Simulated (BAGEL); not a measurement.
**HF/6-31G(d) (density fitting with qzvpp-jkfit, spherical functions) run of H2S3**

What is the vertical ionisation energy of H2S3 at HF/6-31G* (density fitting with qzvpp-jkfit, spherical functions)? 

The calculation is run with BAGEL 1.2.2.

10 further runs of the same task are left out: 10 set aside as unsound or not needed.

## 1. The structure to begin with

The species is H2S3 (5 atoms), meant as a singlet with charge 0. Geometry: relaxed at GFN2-xTB.

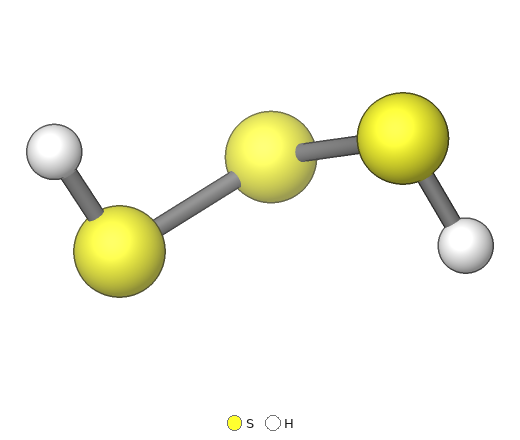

Viewed from a chosen angle; sulfur yellow, hydrogen white.

## 2. The energy at HF/6-31G(d) (density fitting with qzvpp-jkfit, spherical functions)

The input, calc.json:

```json
{ "bagel" : [

{
  "title" : "molecule",
  "basis" : "6-31gs.json",
  "df_basis" : "qzvpp-jkfit",
  "angstrom" : true,
  "geometry" : [
    { "atom" : "S", "xyz" : [    0.623850,    0.138460,    1.545950 ] },
    { "atom" : "S", "xyz" : [    0.177730,    0.953140,   -0.282180 ] },
    { "atom" : "S", "xyz" : [   -0.690650,   -0.503070,   -1.435750 ] },
    { "atom" : "H", "xyz" : [    1.854960,   -0.303010,    1.262950 ] },
    { "atom" : "H", "xyz" : [   -1.965890,   -0.285520,   -1.090980 ] }
  ]
},
{
  "title" : "hf"
},
{
  "title" : "print",
  "file" : "orbitals.molden",
  "orbitals" : true
}

]}
```

The basis set 6-31G* is read from a file made from the Basis Set Exchange's data (not shown).

On the command line:

```
$ BAGEL_NUM_THREADS=1 BAGEL calc.json > calc.out
```

The program printed:

```text
* using 1 threads per process

  ===============================================================
  ===============================================================

  *** Geometry ***

  { "atom" : "S", "xyz" : [      1.178906,      0.261651,      2.921422 ] },
  { "atom" : "S", "xyz" : [      0.335861,      1.801174,     -0.533243 ] },
  { "atom" : "S", "xyz" : [     -1.305139,     -0.950665,     -2.713174 ] },
  { "atom" : "H", "xyz" : [      3.505366,     -0.572606,      2.386630 ] },
  { "atom" : "H", "xyz" : [     -3.714994,     -0.539555,     -2.061653 ] },

  Number of auxiliary basis functions:      420

  Since a DF basis is specified, we compute 2- and 3-index integrals:
    o Being stored without compression. Storage requirement is 0.011 GB

  Number of basis functions:       58
  Number of electrons      :       50

    * METHOD: MOLECULE                             0.14

  *** RHF ***

  === Nuclear Repulsion ===
   196.7418455583

      * DIIS with orbital gradients will be used.

  === RHF iteration (6-31gs.json) ===
      0      -1193.63741669          0.00983601           0.04
      1      -1193.67462905          0.00280364           0.04
      2      -1193.67847603          0.00111036           0.04
      3      -1193.67919510          0.00024682           0.04
      4      -1193.67924854          0.00006706           0.04
      5      -1193.67925551          0.00002220           0.04
      6      -1193.67925637          0.00000678           0.04
      7      -1193.67925644          0.00000183           0.04
      8      -1193.67925645          0.00000050           0.04
      9      -1193.67925645          0.00000016           0.04
     10      -1193.67925645          0.00000007           0.04
     11      -1193.67925645          0.00000003           0.04
     12      -1193.67925645          0.00000001           0.04
    * SCF iteration converged.

    * Permanent dipole moment:
           (    0.043673,     0.230944,    -0.067611) a.u.

    * METHOD: HF                                   0.58

    * METHOD: PRINT                                0.01

  ===============================================================
```

It took 0.88 s on 1 thread of Arm Neoverse V2, shared host.

## 3. The doublet cation at the same level

The input, input.json:

```json
{ "bagel": [

{
  "title": "molecule",
  "basis": "6-31gs.json",
  "df_basis": "qzvpp-jkfit",
  "angstrom": "true",
  "geometry": [
    { "atom": "S", "xyz": [    0.623850,    0.138460,    1.545950 ] },
    { "atom": "S", "xyz": [    0.177730,    0.953140,   -0.282180 ] },
    { "atom": "S", "xyz": [   -0.690650,   -0.503070,   -1.435750 ] },
    { "atom": "H", "xyz": [    1.854960,   -0.303010,    1.262950 ] },
    { "atom": "H", "xyz": [   -1.965890,   -0.285520,   -1.090980 ] }
  ]
},
{ "title": "uhf", "charge": 1, "nopen": 1 },
{ "title": "print", "file": "orbitals.molden", "orbitals": "true" }

]}
```

The basis set 6-31G* is read from a file made from the Basis Set Exchange's data (not shown).

On the command line:

```
$ BAGEL_NUM_THREADS=1 BAGEL input.json > input.out
```

The program printed:

```text
* using 1 threads per process

  ===============================================================
  ===============================================================

  *** Geometry ***

  { "atom" : "S", "xyz" : [      1.178906,      0.261651,      2.921422 ] },
  { "atom" : "S", "xyz" : [      0.335861,      1.801174,     -0.533243 ] },
  { "atom" : "S", "xyz" : [     -1.305139,     -0.950665,     -2.713174 ] },
  { "atom" : "H", "xyz" : [      3.505366,     -0.572606,      2.386630 ] },
  { "atom" : "H", "xyz" : [     -3.714994,     -0.539555,     -2.061653 ] },

  Number of auxiliary basis functions:      420

  Since a DF basis is specified, we compute 2- and 3-index integrals:
    o Being stored without compression. Storage requirement is 0.011 GB

  Number of basis functions:       58
  Number of electrons      :       50

    * METHOD: MOLECULE                             0.14

  *** Open-shell HF ***

  === Nuclear Repulsion ===
   196.7418455583

      * DIIS with orbital gradients will be used.

  === UHF iteration (6-31gs.json) ===
      0      -1193.23246114          0.02818099           0.08
      1      -1193.31568444          0.01287223           0.08
      2      -1193.33378253          0.00706813           0.08
      3      -1193.34022084          0.00176518           0.08
      4      -1193.34230248          0.00069028           0.08
      5      -1193.34277903          0.00039076           0.08
      6      -1193.34305815          0.00020766           0.08
      7      -1193.34315493          0.00011779           0.08
      8      -1193.34320260          0.00002449           0.08
      9      -1193.34320566          0.00000818           0.08
     10      -1193.34320627          0.00000530           0.08
     11      -1193.34320671          0.00000309           0.08
     12      -1193.34320691          0.00000180           0.08
     13      -1193.34320698          0.00000090           0.08
     14      -1193.34320698          0.00000062           0.08
     15      -1193.34320698          0.00000046           0.08
     16      -1193.34320699          0.00000031           0.08
     17      -1193.34320699          0.00000019           0.08
     18      -1193.34320699          0.00000009           0.08
     19      -1193.34320699          0.00000004           0.08
     20      -1193.34320699          0.00000003           0.08
     21      -1193.34320699          0.00000002           0.08
     22      -1193.34320699          0.00000001           0.08
     23      -1193.34320699          0.00000001           0.08
    * SCF iteration converged.

    * S^2 (UHF) is 0.7639

    * Permanent dipole moment:
           (   -0.030689,    -0.167148,     0.051120) a.u.

    * METHOD: UHF                                  1.98

    * METHOD: PRINT                                0.01

  ===============================================================
```

Run time: 2.3 s. Hardware: 1 thread of Arm Neoverse V2, shared host.

## 4. Summary of results

At HF/6-31G* (density fitting with qzvpp-jkfit, spherical functions):

| quantity | value |
| --- | --- |
| singlet H2S3: total energy | -1193.67926 Eh |
| singlet H2S3: dipole moment | 0.62 D |
| singlet H2S3: HOMO energy | -10.40 eV |
| singlet H2S3: LUMO energy | 2.29 eV |
| singlet H2S3: HOMO–LUMO gap | 12.69 eV |
| doublet cation: total energy | -1193.34321 Eh |
| doublet cation: ⟨S²⟩ | 0.764 |
| vertical ionisation energy (to the doublet cation) | 9.144 eV |

What this shows: Removing an electron at fixed nuclei costs 9.14 eV (882 kJ/mol). −ε(HOMO) before ionisation, 10.40 eV, is 1.26 eV above this ionisation energy.
